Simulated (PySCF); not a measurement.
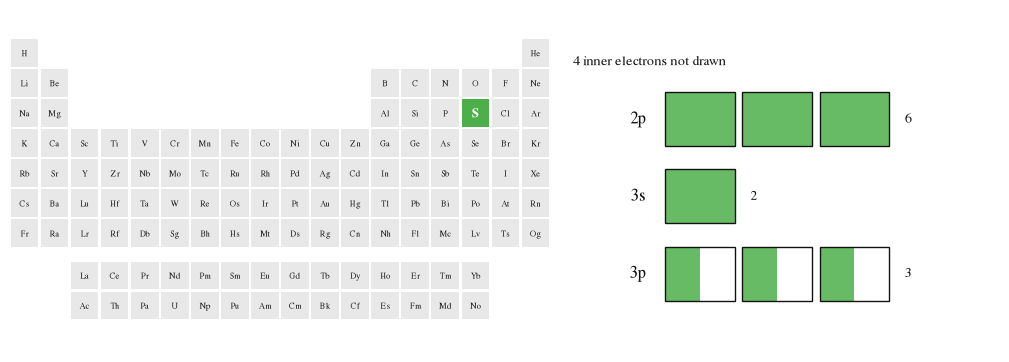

Figure 1. Left, the place of sulfur in the periodic table; right, the outer shells of the nominal configuration: a box for each of the 2l + 1 orbitals, shaded by the share of the shell that is filled, with the electron count at the right.

## S⁺: atomic calculation

System: S⁺, configuration 1s2 2s2 2p6 3s2 3p3, multiplicity 4.
Method: unrestricted CCSD(T), def2-TZVP, non-relativistic, point nucleus (PySCF).

Input file:
```python
from pyscf import gto, scf, dft, mp, cc
import basis_set_exchange as bse
mol = gto.M(atom="S 0 0 0", charge=1, spin=3, symmetry="D2h",
            basis=gto.basis.parse(bse.get_basis("def2-TZVP", elements=["S"], fmt="nwchem", header=False)))
mf = scf.UHF(mol)
mf.irrep_nelec = {'Ag': (3, 3), 'B1u': (2, 1), 'B2u': (2, 1), 'B3u': (2, 1)}
mf.kernel()
mycc = cc.CCSD(mf, frozen=5).run()
mycc.ccsd_t()
```

The script is an equivalent of what the driver set up; the driver computed the properties (radii, ⟨L²⟩, response) afterwards. It also set what the script leaves out: max_cycle = 8, guess = sap. It held the occupations shell by shell, which the script's counts by irreducible representation don't always enforce.

The run was one of a batch that the task file lists, launched with:
```bash
OMP_NUM_THREADS=1 python <driver script> TASK.json OUT
```

Output (extracts):
```
CC2 = 0
CCSD nocc = (np.int64(4), np.int64(1)), nmo = (32, 32)
frozen orbitals [[0, 1, 2, 3, 4], [0, 1, 2, 3, 4]]
max_cycle = 100
direct = 0
conv_tol = 1e-08
conv_tol_normt = 1e-06
diis_space = 8
diis_start_cycle = 0
Init t2, MP2 energy = -0.0876362807593538
Init E_corr(UCCSD) = -0.0876362807609947
cycle = 1  E_corr(UCCSD) = -0.103265710411354  dE = -0.0156294297  norm(t1,t2) = 0.0413694
cycle = 2  E_corr(UCCSD) = -0.106490547661151  dE = -0.00322483725  norm(t1,t2) = 0.0117955
cycle = 3  E_corr(UCCSD) = -0.10777410463032  dE = -0.00128355697  norm(t1,t2) = 0.00424577
cycle = 4  E_corr(UCCSD) = -0.107754254425941  dE = 1.98502044e-05  norm(t1,t2) = 0.000574282
cycle = 5  E_corr(UCCSD) = -0.107753356316611  dE = 8.9810933e-07  norm(t1,t2) = 4.9713e-05
cycle = 6  E_corr(UCCSD) = -0.10775293812442  dE = 4.1819219e-07  norm(t1,t2) = 6.92993e-06
cycle = 7  E_corr(UCCSD) = -0.10775313891723  dE = -2.0079281e-07  norm(t1,t2) = 1.65818e-06
cycle = 8  E_corr(UCCSD) = -0.107753065844007  dE = 7.30732227e-08  norm(t1,t2) = 2.30653e-07
cycle = 9  E_corr(UCCSD) = -0.107753073573075  dE = -7.72906769e-09  norm(t1,t2) = 4.26587e-08
UCCSD converged
E(UCCSD) = -397.2704367661523  E_corr = -0.1077530735730749
UCCSD(T) correction = -0.00349161247513873
```

Outcome:

| quantity | value |
| --- | --- |
| outcome | converged |
| total energy | −397.273928 hartree |
| CCSD correlation | −0.107753 hartree |
| (T) correction | −0.003492 hartree |
| CCSD energy | −397.270437 hartree |
| T1 diagnostic | 0.003 |
| hardware | 1 thread of Arm Neoverse V2, 23 GiB of memory available, shared host |

What is odd here:

This input holds a deliberate oddity: too few SCF iterations. The program ran to the end. Its numbers are those of this setting; this run alone doesn't show how far the oddity moves them.

Run time: the PySCF run behind this took 0.32 s of wall time on one thread of Arm Neoverse V2. The machine was shared with other jobs, which can slow a run. Work shared with other runs, such as the integrals, isn't counted.
